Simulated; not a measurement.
# Scatterers in a linear Na chain, part 2 of 6

Wanted: T(E), conductance and thermopower of the chain with each of a few defects.

DFT PBE, plane waves, PAW; relaxation of a chain's period (the session's first sound run).

So far. Step 2 (The relaxed wire): The cell's length comes to 3.370 Å with no moment.

## (3) The wire at its relaxed period

This step: DFT PBE, plane waves, PAW; channels and complex bands of a perfect chain.

At the relaxed period the Bloch states of the perfect chain are found at each energy: those that move forward count the open channels, and those that decay describe how a disturbance dies away inside the wire itself. An energy step of 0.035 eV is under the 0.039 eV that the program asks for its thermal average at 300 K.

Contents of input.yaml:

```yaml
crystal:
  lattice:
    - [7.5, 0.0, 0.0]
    - [0.0, 7.5, 0.0]
    - [0.0, 0.0, 3.3696131931]
  atoms:
    - { symbol: Na, position: [0.5, 0.5, 0.0] }
kpoints:
  mp_grid: { grid: [1, 1, 24] }
scf:
  occupations: { method: fermi_dirac, width: 0.05 }
hamiltonian:
  xc: pbe
output:
  transmission:
    e_range: [-2, 2]
    de: 0.035
    kmesh: [1, 1]
    reduced_basis: true
    leads: [[0, 0]]
```

Launch:

```
dft run input.yaml --threads 4 --pin off --max-ram 8192MiB --backend cpu --events-out ev --progress --plain --runs-dir out
```

Numbers of over 12 decimals in the logs are rounded to 6 here.

What it wrote:

```text
[...]
Crystal: 1 atoms, lattice volume = 189.541 Å³
Basis set: ecut = 420 eV, 3715 PW (Γ)
Bands: 9, of which v1, the nominal top of the filled ones, is band 5 counted from 1 (4 counted from 0)
Symmetry: 16 space group operations
[...]
k-points: 13 of 24
[...]
SCF iter   1: F=—  HF=-1485.946001 eV  |F-HF|=—  |Δ(HF+E_count)|=         —  Δρ=9.29e-4  dr2=1.41e-2  ethr=1.77e-3  ⟨swp⟩=5.4  Hψ=729  notcnv=0
[...]
SCF iter   6: F=-1485.946400 eV  HF=-1485.946400 eV  |F-HF|=5.25e-8  |Δ(HF+E_count)|=   1.08e-6  Δρ=2.23e-6  dr2=1.00e-8  ethr=1.11e-9  ⟨swp⟩=4.8  Hψ=487  notcnv=0
SCF 1 converged in 6 iterations: F = -1485.946400 eV  dr2 = 1.00e-8
[...]
transmission: 5 of 30 steps passed
transmission: 10 of 30 steps passed
[...]
transmission: 30 of 30 steps passed
SCF converged after 6 iterations
Free energy (F): -1485.946400 eV
[...]
Internal energy: -1485.940162 eV  (E = F + TS)
E sigma→0 (E₀):  -1485.943281 eV
Entropy (-TS):   -0.006237 eV (-6.237 meV/atom)
Fermi energy:    -2.218510 eV
[...]
--- Band table (eV; the first three rows and the last of 13) ---
[...]
--- Transmission ---
  basis      : 497 plane waves across, 5 finite elements along
  points     : 1, standing for a mesh of 1 x 1
  filling    : by the input's occupations and mesh, since the crystals that have channels conduct as metals do. If one of these is a semiconductor, that mesh has misplaced its level
  energies   : 115 from -2.000000 to 1.990000 eV about the Fermi level, 0.035000 eV apart; the leads are filled to 0.000000 eV, and channels, transmission and decay are at -0.005000 eV
  crystal 0  : Na1, at the sites [0, 0], period 3.3696 Å: whole cells are its period
    offset         : up to 0.0000 Å between an atom of the period and one for which it stands
    filled         : 0.1 meV over the level at which it is neutral
    channels       : 1.000000e0 a spin
    conductance    : 1.3774e14 S/m² at 300 K; may be off by some 0.0 % by where its bands' edges are placed, 0.0 % from the distance to neutral
```

The job ended after 7.5 s (4 threads of AMD EPYC 7R13 (Zen 3), shared host; peak memory 0.46 GiB).

This step gave:

* energy at zero smearing: -1485.9433 eV
* channels at the energy nearest the Fermi level, one spin: 1
* conductance of the lead as this run defines it: 1.0000 G₀
* band gap: 0 eV

Table of open channels of the lead, one spin by energy, zero at the Fermi level:

| energy (eV) | open channels of the lead, one spin |
| --- | --- |
| -0.985 | 0 |
| -0.495 | 1 |
| -0.005 | 1 |
| 0.485 | 1 |
| 1.010 | 1 |
| 1.500 | 1 |

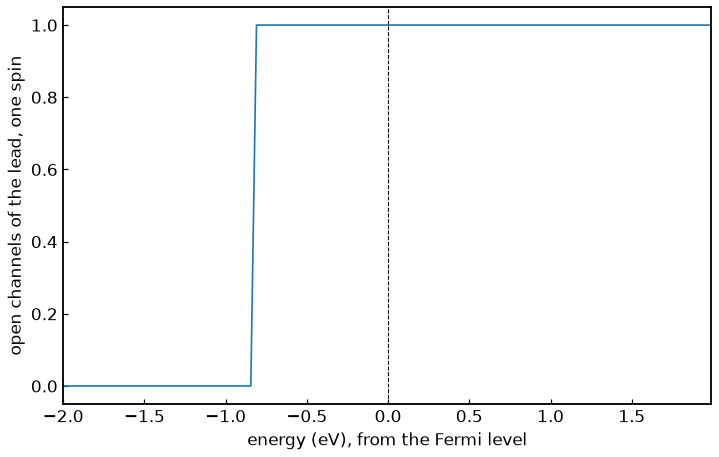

Open channels of the lead, one spin against energy.

The slowest values at each energy, most degenerate partners merged, listed up to 1.5 1/Å. Table of Im kz of the slowest decaying states by energy, zero at the Fermi level:

| energy (eV) | decay 1 (Å⁻¹) | decay 2 (Å⁻¹) | decay 3 (Å⁻¹) | decay 4 (Å⁻¹) |
| --- | --- | --- | --- | --- |
| -2.000 | 0.541 | 1.08 | 1.11 | 1.19 |
| -1.510 | 0.412 | 1.01 | 1.06 | 1.13 |
| -0.985 | 0.192 | 0.941 | 0.992 | 1.07 |
| -0.495 | 0.866 | 0.929 | 1.01 | 1.24 |
| -0.005 | 0.784 | 0.861 | 0.941 | 1.19 |
| 0.485 | 0.693 | 0.787 | 0.869 | 1.13 |
| 1.010 | 0.580 | 0.698 | 0.786 | 1.07 |
| 1.500 | 0.449 | 0.602 | 0.700 | 1.01 |

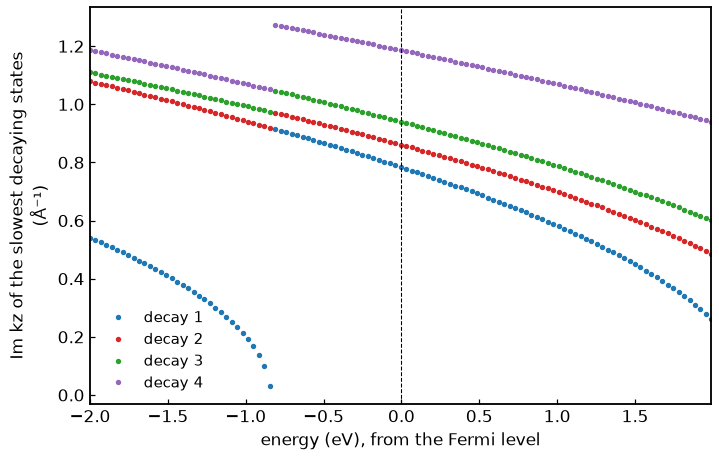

Im kz of the slowest decaying states, plotted against energy.

By hand: the program gives 1.3774 × 10^14 S/m² over the cell's cross-section of 56.25 Å² = 5.625 × 10^-19 m², so one cell conducts 7.748 × 10^-5 S. Divided by G0 = 2e²/h = 7.748 × 10^-5 S this is 1.000 G0, a resistance of 12.9 kΩ.

At the computed energy nearest the Fermi level there are 1 channel a spin, and the thermal average gives 1.000 G₀.

## (4) Relaxing the junction, 13 atoms, defect C set into the chain

This step: DFT PBE, plane waves, PAW; relaxation of a junction in a chain, ends held.

System of this step: linear Na chain, C set into the chain. The cell holds 13 atoms: 12 Na and 1 C. Its edges and angles: a = 7.500 Å, b = 7.500 Å, c = 41.946 Å, α = 90.0°, β = 90.0°, γ = 90.0°. Regions: held atoms, 7 atoms (7 Na); free atoms, 6 atoms (5 Na and 1 C). Vacuum lies along a and b. The structure's axis is c.

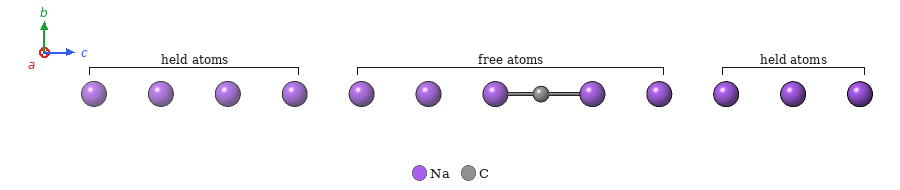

The cell of this step (sodium purple, carbon grey).

6 atoms at the defect are free to relax, while 7 stay where the perfect chain has them, so that the ends still repeat as a lead.

Contents of input.yaml:

```yaml
crystal:
  lattice:
    - [7.5, 0.0, 0.0]
    - [0.0, 7.5, 0.0]
    - [0.0, 0.0, 41.9457583167]
  atoms:
    - { symbol: Na, position: [0.5, 0.5, 0.0] }
    - { symbol: Na, position: [0.5, 0.5, 0.080332633] }
    - { symbol: Na, position: [0.5, 0.5, 0.160665265] }
    - { symbol: Na, position: [0.5, 0.5, 0.240997898] }
    - { symbol: Na, position: [0.5, 0.5, 0.321330531] }
    - { symbol: Na, position: [0.5, 0.5, 0.401663163] }
    - { symbol: Na, position: [0.5, 0.5, 0.481995796] }
    - { symbol: Na, position: [0.5, 0.5, 0.598336837] }
    - { symbol: Na, position: [0.5, 0.5, 0.678669469] }
    - { symbol: Na, position: [0.5, 0.5, 0.759002102] }
    - { symbol: Na, position: [0.5, 0.5, 0.839334735] }
    - { symbol: Na, position: [0.5, 0.5, 0.919667367] }
    - { symbol: C, position: [0.5, 0.5, 0.536804675] }
kpoints:
  mp_grid: { grid: [1, 1, 2] }
scf:
  occupations: { method: fermi_dirac, width: 0.05 }
hamiltonian:
  xc: pbe
relax:
  constraints: [{ sites: [0, 1, 2, 3, 9, 10, 11] }]
  f_tol: 0.03
  max_steps: 40
```

What it wrote:

```text
[...]
Crystal: 13 atoms, lattice volume = 2359.449 Å³
Basis set: ecut = 420 eV, 46181 PW (Γ), exchange–correlation on 108×108×576 points (8 copies of the dense FFT grid, shifted against one another)
Bands: 69, of which v1, the nominal top of the filled ones, is band 56 counted from 1 (55 counted from 0)
Symmetry: 8 space group operations
[...]
k-points: 2
[...]
SCF iter   1: F=—  HF=-18075.807405 eV  |F-HF|=—  |Δ(HF+E_count)|=         —  Δρ=2.94e-3  dr2=4.34e0  ethr=1.77e-3  ⟨swp⟩=12.0  Hψ=634  notcnv=0  defer=1
[...]
SCF iter   8: F=-18075.682595 eV  HF=-18075.682597 eV  |F-HF|=2.06e-6  |Δ(HF+E_count)|=   6.81e-6  Δρ=9.50e-6  dr2=4.89e-6  ethr=2.01e-8  ⟨swp⟩=5.0  Hψ=404  notcnv=0
SCF 1 converged in 8 iterations: F = -18075.682595 eV  dr2 = 4.89e-6
[...]
relax step   1: F+E_penalty+E_count = -18075.68259500 eV  Δ(F+E_penalty+E_count) = +0.000e0 eV  max|allowed force component| = 8.451e-1 eV/Å  Δτ_max = 0.0000 Å  (8 SCF iters, dr2 threshold 2.25e-5 eV, accepted)
[...]
SCF iter   1: F=—  HF=-18075.768745 eV  |F-HF|=—  |Δ(HF+E_count)|=         —  Δρ=2.99e-3  dr2=9.87e-1  ethr=7.74e-4  ⟨swp⟩=1.0  Hψ=379  notcnv=0  defer=3
eigensolver tolerance schedule calibrated: the retry pair's looser diagonalisation under-reported the residual by θ = 0.12 (0.20/decade); ethr = c·dr2/N_el runs at the constant in force after the calibration composes with the one it found (an armed cap, an earlier calibration), c = 2.5e-2
[...]
SCF iter   2: F=—  HF=-18075.745689 eV  |F-HF|=—  |Δ(HF+E_count)|=   2.31e-2  Δρ=7.59e-4  dr2=8.40e-2  ethr=2.17e-4  ⟨swp⟩=2.0  Hψ=174  notcnv=0  defer=3
[...]
SCF iter   7: F=-18075.755358 eV  HF=-18075.755362 eV  |F-HF|=4.01e-6  |Δ(HF+E_count)|=   4.05e-5  Δρ=2.57e-5  dr2=2.82e-5  ethr=9.82e-9  ⟨swp⟩=3.0  Hψ=514  notcnv=0
SCF 2 converged in 7 iterations: F = -18075.755358 eV  dr2 = 2.82e-5
relax step   2: F+E_penalty+E_count = -18075.75535846 eV  Δ(F+E_penalty+E_count) = -7.276e-2 eV  max|allowed force component| = 1.594e-1 eV/Å  Δτ_max = 0.1274 Å  (7 SCF iters, dr2 threshold 4.46e-5 eV, accepted)
SCF iter   1: F=—  HF=-18075.764384 eV  |F-HF|=—  |Δ(HF+E_count)|=         —  Δρ=9.14e-4  dr2=1.05e-1  ethr=7.83e-4  ⟨swp⟩=3.0  Hψ=208  notcnv=0  defer=3
[...]
SCF iter   7: F=-18075.762324 eV  HF=-18075.762325 eV  |F-HF|=3.29e-7  |Δ(HF+E_count)|=   3.63e-6  Δρ=5.19e-6  dr2=1.41e-6  ethr=1.42e-9  ⟨swp⟩=3.0  Hψ=517  notcnv=0
SCF 3 converged in 7 iterations: F = -18075.762324 eV  dr2 = 1.41e-6
relax step   3: F+E_penalty+E_count = -18075.76232418 eV  Δ(F+E_penalty+E_count) = -6.966e-3 eV  max|allowed force component| = 6.856e-2 eV/Å  Δτ_max = 0.0286 Å  (7 SCF iters, dr2 threshold 1.59e-6 eV, accepted)
[...]
SCF iter   9: F=-18075.767444 eV  HF=-18075.767444 eV  |F-HF|=3.09e-8  |Δ(HF+E_count)|=   8.66e-8  Δρ=8.36e-7  dr2=7.55e-8  ethr=8.93e-11  ⟨swp⟩=4.0  Hψ=505  notcnv=0
SCF 4 converged in 9 iterations: F = -18075.767444 eV  dr2 = 7.55e-8
[...]
relax step   4: F+E_penalty+E_count = -18075.76744422 eV  Δ(F+E_penalty+E_count) = -5.120e-3 eV  max|allowed force component| = 1.145e-2 eV/Å  Δτ_max = 0.0711 Å  (9 SCF iters, accepted)
SCF converged after 9 iterations
Free energy (F): -18075.767444 eV
[...]
Internal energy: -18075.569893 eV  (E = F + TS)
E sigma→0 (E₀):  -18075.668668 eV
Entropy (-TS):   -0.197551 eV (-15.196 meV/atom)
Fermi energy:    -2.245928 eV
[...]
--- Forces (eV/Å), atoms counted from 1 ---
  atom   1  Na    -0.00000000     0.00000000     0.02204750
  atom   2  Na    -0.00000000     0.00000000    -0.02235529
  atom   3  Na     0.00000000     0.00000000     0.02753734
  atom   4  Na     0.00000000     0.00000000    -0.02405936
  atom   5  Na     0.00000000     0.00000000    -0.00618556
  atom   6  Na     0.00000000     0.00000000    -0.00159054
  atom   7  Na     0.00000000     0.00000000     0.01144608
  atom   8  Na     0.00000000     0.00000000    -0.00391555
  atom   9  Na     0.00000000     0.00000000     0.00202645
  atom  10  Na    -0.00000000     0.00000000    -0.00834096
  atom  11  Na     0.00000000     0.00000000     0.03766671
  atom  12  Na    -0.00000000     0.00000000    -0.02648474
  atom  13  C      0.00000000     0.00000000    -0.00784484
  max |Σ_I F_I| component: 5.28e-5 eV/Å
--- Relaxed structure (4 steps of the walk, 4 accepted, 0 SCFs on fresh bases) ---
  F+E_penalty+E_count = -18075.76744422 eV   max|allowed force component| = 1.145e-2 eV/Å
  atoms:
    - { symbol: Na, position: [0.5, 0.5, 0.0] }
    - { symbol: Na, position: [0.5, 0.5, 0.080332633] }
    - { symbol: Na, position: [0.5, 0.5, 0.160665265] }
    - { symbol: Na, position: [0.5, 0.5, 0.240998] }
    - { symbol: Na, position: [0.5, 0.5, 0.322051] }
    - { symbol: Na, position: [0.5, 0.5, 0.400180] }
    - { symbol: Na, position: [0.5, 0.5, 0.483929] }
    - { symbol: Na, position: [0.5, 0.5, 0.597104] }
    - { symbol: Na, position: [0.5, 0.5, 0.680828] }
    - { symbol: Na, position: [0.5, 0.5, 0.759002102] }
    - { symbol: Na, position: [0.5, 0.5, 0.839334735] }
    - { symbol: Na, position: [0.5, 0.5, 0.919667367] }
    - { symbol: C, position: [0.5, 0.5, 0.540540] }
```

Elapsed: 22 s, on 4 threads; peak memory 2.1 GiB; 83 s of CPU time.

Step by step:

| step | energy less that of the first step (eV) | largest force component (eV/Å) |
| --- | --- | --- |
| 1 | 0.0000 | 0.8451 |
| 2 | -0.0728 | 0.1594 |
| 3 | -0.0797 | 0.0686 |
| 4 | -0.0848 | 0.0114 |

The run keeps the 8 symmetry operations that it works with, so distortions that break them were not tested.

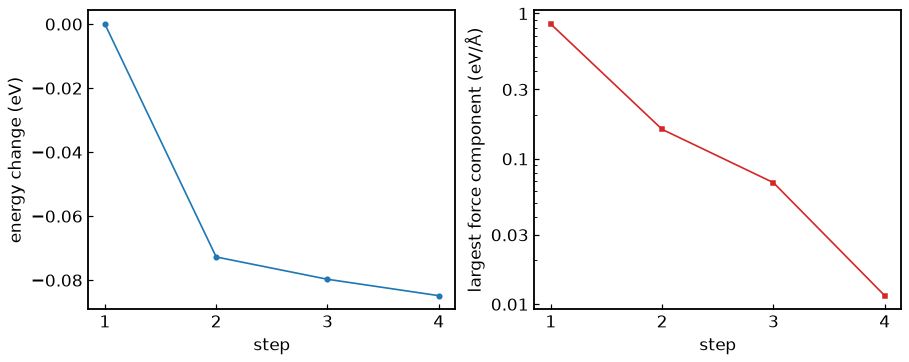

Energy and largest force along the relaxation.

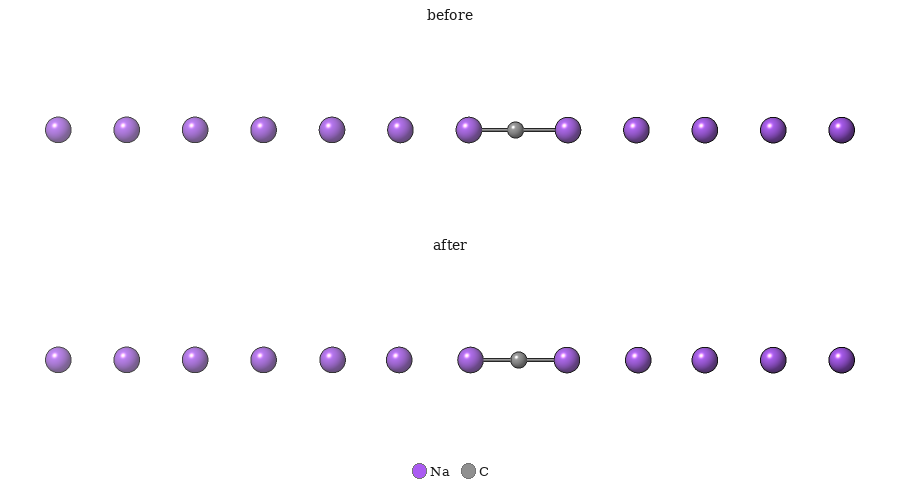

Before and after, at one scale.

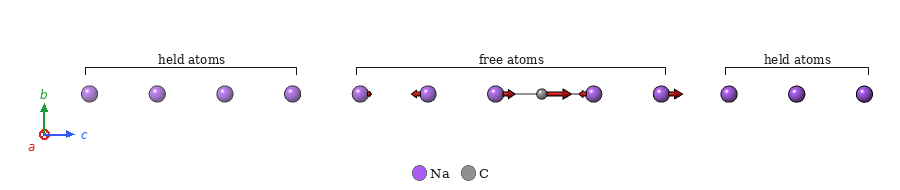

Displacements in the relaxation, exaggerated; the longest in the cell stands for 0.16 Å.

The atoms that moved most (Å):

| atom | dx | dy | dz | length |
| --- | --- | --- | --- | --- |
| C13 | 0.000 | 0.000 | 0.157 | 0.157 |
| Na9 | 0.000 | 0.000 | 0.091 | 0.091 |
| Na7 | 0.000 | 0.000 | 0.081 | 0.081 |
| Na6 | 0.000 | 0.000 | -0.062 | 0.062 |
| Na8 | 0.000 | 0.000 | -0.052 | 0.052 |
| Na5 | 0.000 | 0.000 | 0.030 | 0.030 |

Final coordinates:

```cif
data_structure
_symmetry_space_group_name_H-M 'P 1'
_symmetry_Int_Tables_number 1
_cell_length_a 7.5000
_cell_length_b 7.5000
_cell_length_c 41.9458
_cell_angle_alpha 90.000
_cell_angle_beta 90.000
_cell_angle_gamma 90.000
_cell_volume 2359.45
loop_
_atom_site_label
_atom_site_type_symbol
_atom_site_fract_x
_atom_site_fract_y
_atom_site_fract_z
_atom_site_occupancy
Na1 Na 0.50000 0.50000 0.00000 1
Na2 Na 0.50000 0.50000 0.08033 1
Na3 Na 0.50000 0.50000 0.16067 1
Na4 Na 0.50000 0.50000 0.24100 1
Na5 Na 0.50000 0.50000 0.32205 1
Na6 Na 0.50000 0.50000 0.40018 1
Na7 Na 0.50000 0.50000 0.48393 1
Na8 Na 0.50000 0.50000 0.59710 1
Na9 Na 0.50000 0.50000 0.68083 1
Na10 Na 0.50000 0.50000 0.75900 1
Na11 Na 0.50000 0.50000 0.83933 1
Na12 Na 0.50000 0.50000 0.91967 1
C13 C 0.50000 0.50000 0.54054 1
```

This step gave:

* energy at zero smearing: -18075.6687 eV

The largest force component on a free atom ends at 0.011 eV/Å, under the limit of 0.03. C ends nearest to Na at 2.37 Å and Na at 2.37 Å.

(Continued in part 3 of 6.)

[Logs are printed without paths, hosts, clocks, repeated set-up lines and the standing remarks that a program may print on its own settings, such as how far it seeks lower states.]

[Hosts, paths, dates, database ids (printed as entryN), source tags and the programs' standing remarks are cut or masked in the printed files.]
